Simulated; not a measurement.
## Nudged elastic band, with input and output: CH₇AlBNO₂ (part 2 of 2)

The same run, continued: CH₇AlBNO₂; RHF/def2-SVP. The run did not end well. It belongs to a series of runs on one base structure; here: band between the two ends.

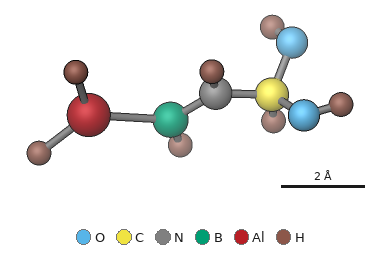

The input geometry (ball-and-stick view, seen at a tilt). Sticks mark near contacts.

The last band as extended XYZ, continued
```
13
Properties=species:S:1:pos:R:3:forces:R:3 image=3 energy=-13942.07947
O     1.1171   -2.1438   -0.9884    0.0667  -0.3544  -0.1170
C     0.0483   -1.4287   -1.2742   -0.1055  -0.0331   0.6323
O    -1.0874   -1.8465    1.5029    0.0131  -0.0767   0.2732
N     0.3114   -0.1909   -0.7664    0.0669   0.1159   0.1197
B    -0.5670    0.8640   -0.3413    0.0658  -0.0704  -0.0583
Al    0.1522    2.9019    0.0458   -0.0202  -0.0828   0.0436
H     1.0278   -3.0569   -1.2365   -0.2319   0.4159  -0.2277
H    -1.1440   -0.9212    1.6890   -0.0503  -0.1546  -0.0025
H    -0.1829   -2.0782    1.6537   -0.0427   0.0394  -0.0098
H     1.2681   -0.1215   -0.4632    0.2300   0.3554  -0.1867
H    -1.7292    0.6093   -0.1589   -0.0096  -0.0643  -0.4618
H     1.6890    3.2723    0.2269   -0.0046  -0.0515   0.0098
H    -0.8830    4.1055    0.1255    0.0221  -0.0388  -0.0147
13
Properties=species:S:1:pos:R:3:forces:R:3 image=4 energy=-13941.42634
O     0.9050   -2.2550   -0.5822    0.3082  -0.0312  -0.8414
C    -0.2041   -1.6422   -0.9672    0.3149   0.6498  -0.4370
O    -0.7596   -1.2838    1.4104    0.1466   0.3330   0.7509
N     0.1489   -0.2902   -0.9819    0.0355   0.0739  -0.0768
B    -0.5934    0.8688   -0.5734    0.0060  -0.1415   0.2252
Al    0.0680    2.9020    0.0561   -0.0065  -0.2654   0.1702
H     0.9129   -3.1755   -0.8065   -0.4935   0.0163   0.2414
H     0.0007   -0.7970    1.1190   -0.2954  -0.2883   0.5272
H    -0.4257   -2.1345    1.6322    0.0232  -0.2241   0.1746
H     1.1390   -0.2031   -1.1192    0.2019   0.2720   0.1590
H    -1.6991    0.6600   -0.1687   -0.2599  -0.0709  -0.4087
H     1.5361    3.2939    0.5515    0.0080  -0.1347  -0.2036
H    -1.0082    4.0215    0.4449    0.0110  -0.1888  -0.2810
13
Properties=species:S:1:pos:R:3:forces:R:3 image=5 energy=-13940.91682
O     0.6972   -2.5926   -0.2810   -0.2379  -0.7341   0.5603
C    -0.5706   -2.2492   -0.2970   -0.3922  -0.9619   1.1584
O    -0.8939   -1.9290    0.9646   -0.2227  -0.8849  -0.8795
N     0.2577   -0.0133   -0.4806    0.6542   0.7770   0.7383
B    -0.6413    1.0655   -0.4216   -0.0080   0.3069   0.4870
Al    0.0695    3.0830   -0.1618   -0.1279   0.0976   0.1339
H     0.9399   -2.9919   -1.0966    0.0384   0.0415  -0.4673
H     0.1637   -0.5512    0.3802    0.5825   0.8016  -1.5153
H    -0.2276   -2.1748    1.6025    0.1435   0.0044  -0.1591
H     1.1859    0.0144   -0.8898   -0.5627   0.1664   0.6109
H    -1.6783    0.7611    0.1531    0.2104   0.2494  -0.2206
H     1.6178    3.3133    0.1888   -0.0680  -0.0036  -0.2561
H    -0.8995    4.2298    0.3543   -0.0096   0.1397  -0.1909
13
Properties=species:S:1:pos:R:3:forces:R:3 image=6 energy=-13941.45887
O     0.5738   -2.7060   -0.2234    0.0148  -0.2888   0.0391
C    -0.6941   -2.4576    0.0156   -0.0045  -0.1654   0.0853
O    -0.7715   -1.9723    1.2122   -0.1121  -0.2395   0.0035
N     0.4809    0.2018   -0.5126    0.2699   0.3082   0.0698
B    -0.6195    1.0901   -0.3183    0.0011   0.0691   0.2205
Al    0.0048    3.0945    0.1685   -0.0137   0.0403   0.4445
H     0.6758   -3.0922   -1.0814   -0.0662  -0.0436   0.0028
H     0.9045   -0.1501    0.3189    0.9226   0.6271   0.0063
H     0.0850   -1.9484    1.6326   -0.0067   0.0010   0.1250
H     0.4911   -0.5101   -1.1939   -0.6491  -0.6917  -0.2906
H    -1.7218    0.7230   -0.5941   -0.3076   0.1286  -0.7087
H     1.5741    3.3599    0.2393   -0.0253   0.0932   0.0256
H    -0.9625    4.3326    0.3514   -0.0233   0.1616  -0.0231
13
Properties=species:S:1:pos:R:3:forces:R:3 image=7 energy=-13942.61187
O     0.3500   -2.7596   -0.3022    0.0012  -0.0870  -0.0315
C    -0.6154   -2.9086    0.5805   -0.0406  -0.2000   0.0674
O    -0.5149   -1.9649    1.4508   -0.0597  -0.1559   0.0393
N     0.4260    0.1566   -0.5717   -0.0019   0.0292  -0.0518
B    -0.5718    1.1205   -0.4276    0.0289   0.0649  -0.1336
Al   -0.0295    3.0734    0.2966    0.0054   0.0920  -0.0863
H     0.2919   -3.4434   -0.9522   -0.0348  -0.1208   0.0287
H     1.3557    0.2340   -0.2170    0.1792   0.2213  -0.1700
H     0.1810   -1.3492    1.2365   -0.0054   0.1139  -0.0014
H     0.2908   -0.6754   -1.1061   -0.0035  -0.1021   0.1306
H    -1.6399    0.8193   -0.8983   -0.0534   0.0461  -0.0130
H     1.5288    3.3805    0.4326    0.0125   0.0419   0.1244
H    -1.0322    4.2818    0.4928   -0.0279   0.0564   0.0973
13
Properties=species:S:1:pos:R:3:forces:R:3 image=8 energy=-13942.82163
O    -0.1193   -2.9993   -0.2401    0.0022   0.0017  -0.0105
C    -0.2863   -3.0699    1.0624    0.0003   0.0170   0.0217
O    -0.1334   -1.8887    1.5555    0.0002  -0.0192  -0.0217
N     0.5512    0.2536   -0.8069   -0.0087   0.0121   0.0042
B    -0.4471    1.2238   -0.6422   -0.0164  -0.0139  -0.0164
Al   -0.0340    3.1210    0.3327   -0.0022   0.0044   0.0158
H    -0.2350   -3.8618   -0.6113    0.0011   0.0050   0.0035
H     1.5112    0.4022   -0.5673    0.0046   0.0032   0.0010
H     0.0538   -1.2230    0.8916   -0.0028  -0.0048   0.0071
H     0.4015   -0.5992   -1.3112   -0.0058  -0.0110  -0.0047
H    -1.5385    0.9187   -1.0623    0.0271   0.0075   0.0112
H     1.4547    3.4909    0.7664   -0.0065  -0.0005  -0.0048
H    -1.1582    4.1968    0.6476    0.0069  -0.0015  -0.0062
```

The run was set up as follows.

Input file
```yaml
crystal:
  periodic: [false, false, false]
  atoms:
    - { symbol: O, position_ang: [0.579454, -2.279292, -0.675969] }
    - { symbol: C, position_ang: [-0.173563, -1.487201, 0.173702] }
    - { symbol: O, position_ang: [0.039165, -1.958515, 1.442735] }
    - { symbol: "N", position_ang: [0.21873, -0.114894, 0.119956] }
    - { symbol: B, position_ang: [-0.581131, 0.978366, -0.222888] }
    - { symbol: Al, position_ang: [0.186979, 3.00638, -0.16143] }
    - { symbol: H, position_ang: [0.433358, -2.022965, -1.573613] }
    - { symbol: H, position_ang: [-1.230441, -1.539024, -0.099014] }
    - { symbol: H, position_ang: [0.092695, -2.902404, 1.412979] }
    - { symbol: H, position_ang: [1.168032, 0.005471, 0.420989] }
    - { symbol: H, position_ang: [-1.713776, 0.713379, -0.551847] }
    - { symbol: H, position_ang: [1.747361, 3.279424, 0.007433] }
    - { symbol: H, position_ang: [-0.746362, 4.286376, -0.278134] }
basis:
  gaussian: { orbitals: def2-SVP }
hamiltonian:
  xc: hf
neb:
  order_check: false
  images: 7
  f_tol: 0.05
  max_iterations: 33
  optimiser: fire
  climbing: true
  final_atoms:
    - { symbol: O, position_ang: [-0.1192878, -2.99931093, -0.2400908] }
    - { symbol: C, position_ang: [-0.28634066, -3.06986456, 1.06239506] }
    - { symbol: O, position_ang: [-0.13344435, -1.888654, 1.55549667] }
    - { symbol: "N", position_ang: [0.55122054, 0.25359476, -0.80691712] }
    - { symbol: B, position_ang: [-0.4471479, 1.22377136, -0.64215283] }
    - { symbol: Al, position_ang: [-0.03400153, 3.1209915, 0.33273495] }
    - { symbol: H, position_ang: [-0.23498291, -3.86179902, -0.61132056] }
    - { symbol: H, position_ang: [1.51117827, 0.40221528, -0.56734209] }
    - { symbol: H, position_ang: [0.05380208, -1.22303426, 0.8915909] }
    - { symbol: H, position_ang: [0.40154205, -0.59917091, -1.31118892] }
    - { symbol: H, position_ang: [-1.53848803, 0.9186986, -1.06225186] }
    - { symbol: H, position_ang: [1.45465859, 3.49087635, 0.76635424] }
    - { symbol: H, position_ang: [-1.15820734, 4.19678682, 0.64759135] }
  initial_path:
    images:
      - { positions_ang: [[0.579454, -2.279292, -0.675969], [-0.173563, -1.487201, 0.173702], [0.039165, -1.958515, 1.442735], [0.21873, -0.114894, 0.119956], [-0.581131, 0.978366, -0.222888], [0.186979, 3.00638, -0.16143], [0.433358, -2.022965, -1.573613], [-1.230441, -1.539024, -0.099014], [0.092695, -2.902404, 1.412979], [1.168032, 0.005471, 0.420989], [-1.713776, 0.713379, -0.551847], [1.747361, 3.279424, 0.007433], [-0.746362, 4.286376, -0.278134]] }
      - { positions_ang: [[0.63305953, -2.36943901, -0.62240207], [-0.18366287, -1.51305566, 0.06138722], [-0.20884859, -1.93500073, 1.30348524], [0.29716653, -0.15363857, 0.04938299], [-0.57408304, 0.94820964, -0.19993955], [0.16524778, 2.96161979, -0.09937915], [0.59276393, -2.14638143, -1.53381552], [-1.03714888, -1.31774222, 0.08125901], [0.00398589, -2.64357525, 1.48134356], [1.1304277, -0.02909058, 0.06143622], [-1.71907213, 0.6989855, -0.44650227], [1.73105837, 3.24113792, 0.05045531], [-0.81039322, 4.22307163, -0.17181199]] }
      - { positions_ang: [[0.68666506, -2.45958602, -0.56883514], [-0.19376274, -1.53891032, -0.05092756], [-0.45686218, -1.91148647, 1.16423548], [0.37560305, -0.19238315, -0.02119003], [-0.56703507, 0.91805327, -0.1769911], [0.14351656, 2.91685958, -0.03732831], [0.75216986, -2.26979787, -1.49401803], [-0.84385676, -1.09646044, 0.26153203], [-0.08472321, -2.3847465, 1.54970812], [1.09282339, -0.06365217, -0.29811656], [-1.72436826, 0.68459199, -0.34115753], [1.71475575, 3.20285184, 0.09347762], [-0.87442445, 4.15976725, -0.06548997]] }
      - { positions_ang: [[0.74027059, -2.54973303, -0.51526822], [-0.20386261, -1.56476498, -0.16324234], [-0.70487577, -1.8879722, 1.02498572], [0.45403958, -0.23112772, -0.09176304], [-0.55998711, 0.88789691, -0.15404266], [0.12178533, 2.87209937, 0.02472254], [0.9115758, -2.3932143, -1.45422055], [-0.65056464, -0.87517867, 0.44180504], [-0.17343232, -2.12591775, 1.61807268], [1.05521909, -0.09821375, -0.65766935], [-1.72966439, 0.67019849, -0.2358128], [1.69845312, 3.16456576, 0.13649993], [-0.93845567, 4.09646288, 0.04083204]] }
      - { positions_ang: [[0.79387612, -2.63988004, -0.46170129], [-0.21396247, -1.59061964, -0.27555713], [-0.95288935, -1.86445793, 0.88573596], [0.53247611, -0.2698723, -0.16233606], [-0.55293915, 0.85774054, -0.13109421], [0.10005411, 2.82733916, 0.08677339], [1.07098173, -2.51663073, -1.41442306], [-0.45727252, -0.65389689, 0.62207805], [-0.26214143, -1.86708901, 1.68643724], [1.01761479, -0.13277534, -1.01722213], [-1.73496053, 0.65580499, -0.13046807], [1.68215049, 3.12627968, 0.17952224], [-1.0024869, 4.0331585, 0.14715405]] }
      - { positions_ang: [[0.56558514, -2.72973776, -0.40629866], [-0.23205702, -1.96043087, 0.05893092], [-0.7480281, -1.87050695, 1.05317613], [0.53716222, -0.13900553, -0.32348132], [-0.52649134, 0.94924825, -0.25885886], [0.0665402, 2.90075224, 0.14826378], [0.74449057, -2.8529228, -1.21364744], [0.03484018, -0.38986885, 0.32472302], [-0.18315555, -1.70607532, 1.48772566], [0.8635966, -0.24937423, -1.09071383], [-1.6858424, 0.72152839, -0.36341401], [1.62527752, 3.21742885, 0.32623024], [-1.04141701, 4.07406558, 0.27226338]] }
      - { positions_ang: [[0.33729416, -2.81959548, -0.35089604], [-0.25015157, -2.3302421, 0.39341896], [-0.54316685, -1.87655597, 1.22061631], [0.54184832, -0.00813877, -0.48462659], [-0.50004352, 1.04075595, -0.38662352], [0.03302629, 2.97416533, 0.20975417], [0.41799941, -3.18921488, -1.01287181], [0.52695288, -0.1258408, 0.02736798], [-0.10416967, -1.54506163, 1.28901407], [0.70957842, -0.36597312, -1.16420553], [-1.63672428, 0.78725179, -0.59635996], [1.56840454, 3.30857802, 0.47293824], [-1.08034712, 4.11497266, 0.3973727]] }
      - { positions_ang: [[0.10900318, -2.90945321, -0.29549342], [-0.26824611, -2.70005333, 0.72790701], [-0.3383056, -1.88260498, 1.38805649], [0.54653443, 0.122728, -0.64577185], [-0.47359571, 1.13226366, -0.51438817], [-0.00048762, 3.04757842, 0.27124456], [0.09150825, -3.52550695, -0.81209618], [1.01906557, 0.13818724, -0.26998705], [-0.02518379, -1.38404795, 1.09030249], [0.55556023, -0.48257202, -1.23769722], [-1.58760615, 0.85297519, -0.82930591], [1.51153157, 3.39972718, 0.61964624], [-1.11927723, 4.15587974, 0.52248202]] }
      - { positions_ang: [[-0.1192878, -2.99931093, -0.2400908], [-0.28634066, -3.06986456, 1.06239506], [-0.13344435, -1.888654, 1.55549667], [0.55122054, 0.25359476, -0.80691712], [-0.4471479, 1.22377136, -0.64215283], [-0.03400153, 3.1209915, 0.33273495], [-0.23498291, -3.86179902, -0.61132056], [1.51117827, 0.40221528, -0.56734209], [0.05380208, -1.22303426, 0.8915909], [0.40154205, -0.59917091, -1.31118892], [-1.53848803, 0.9186986, -1.06225186], [1.45465859, 3.49087635, 0.76635424], [-1.15820734, 4.19678682, 0.64759135]] }
```

Launch command:
```bash
dft run input.yaml --threads 2 --pin off --max-ram 3072MiB --backend cpu --events-out ev --progress --plain --runs-dir out
```

What the run reported

- outcome: not converged
- highest image above the start (band not converged): 4.420 eV
- highest image above the end: 2.946 eV
- hardware: 2 threads of AMD EPYC (Zen 3), 24 GiB of memory available, shared host
- wall time: 12 min (CPU time 22 min)
- peak memory: 0.36 GiB

What went wrong

The run did not converge: “NEB band did not converge after 33 iterations: max|band force component| = 1.21e0 eV/Å (threshold 5.0e-2); raise `neb.max_iterations` in a new run, which can start from the last band evaluated (`neb.initial_path`, with `crystal.atoms` and `neb.final_atoms` set to its first and last images), add images, or start from endpoints closer to local minima …” Its last values aren't those of a finished run.
